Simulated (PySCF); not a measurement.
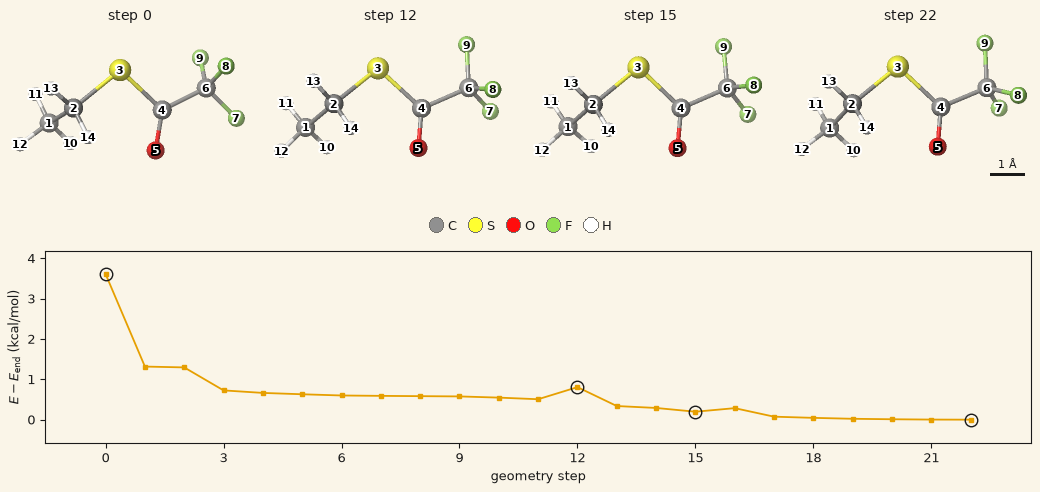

Frames of a relaxation of C₄H₅F₃OS, marked on the history of the run. A ball-and-stick model, seen from a free direction.

The start comes from GFN2-xTB. Its atoms were then displaced at random by about 0.01 Å.

These are results of PBE0-D3(BJ)/def2-TZVP geometry optimisation, gas phase (PySCF), not measurements. 

Q: Describe the path.

A: The atom that moves furthest after the best rigid fit is F8 (0.94 Å). Largest moves by element: F 0.94 Å, H 0.34 Å, O 0.33 Å, S 0.24 Å, C 0.16 Å. Among the contacts that change: C4–C6 1.508 → 1.548 Å, C1–H10 1.066 → 1.090 Å, C6–F8 1.351 → 1.329 Å, S3–C4 1.764 → 1.746 Å. Among the angles between lasting bonds that change: O5–C4–C6 124.6° → 119.3°, S3–C4–O5 122.7° → 126.5°, H10–C1–H11 111.7° → 108.6°. Among other motions, groups turn about C4–C6 by about 55°. After 22 geometry steps the energy has fallen by 3.61 kcal/mol. From step 0 to 12: F9 moves most (0.76 Å), energy −2.80 kcal/mol. From step 12 to 15: S3 moves most (0.23 Å), energy −0.61 kcal/mol. From step 15 to 22: F7 moves most (0.38 Å), energy −0.20 kcal/mol.

```json
{"step": "0", "E − E(0), kcal/mol": "0.00"}
{"step": "1", "E − E(0), kcal/mol": "-2.29"}
{"step": "2", "E − E(0), kcal/mol": "-2.31"}
{"step": "3", "E − E(0), kcal/mol": "-2.88"}
{"step": "4", "E − E(0), kcal/mol": "-2.95"}
{"step": "5", "E − E(0), kcal/mol": "-2.98"}
{"step": "6", "E − E(0), kcal/mol": "-3.01"}
{"step": "7", "E − E(0), kcal/mol": "-3.02"}
{"step": "8", "E − E(0), kcal/mol": "-3.03"}
{"step": "9", "E − E(0), kcal/mol": "-3.03"}
{"step": "10", "E − E(0), kcal/mol": "-3.06"}
{"step": "11", "E − E(0), kcal/mol": "-3.10"}
{"step": "12", "E − E(0), kcal/mol": "-2.80"}
{"step": "13", "E − E(0), kcal/mol": "-3.27"}
{"step": "14", "E − E(0), kcal/mol": "-3.32"}
{"step": "15", "E − E(0), kcal/mol": "-3.41"}
{"step": "16", "E − E(0), kcal/mol": "-3.32"}
{"step": "17", "E − E(0), kcal/mol": "-3.54"}
{"step": "18", "E − E(0), kcal/mol": "-3.56"}
{"step": "19", "E − E(0), kcal/mol": "-3.59"}
{"step": "20", "E − E(0), kcal/mol": "-3.60"}
{"step": "21", "E − E(0), kcal/mol": "-3.61"}
{"step": "22", "E − E(0), kcal/mol": "-3.61"}
```

Timing: the PBE0-D3(BJ)/def2-TZVP geometry optimisation behind this (14 atoms in its input) took 5.2 min on 2 threads of AMD EPYC 9R45, with a peak memory of 2.2 GiB. The host was shared, so the time is rough.
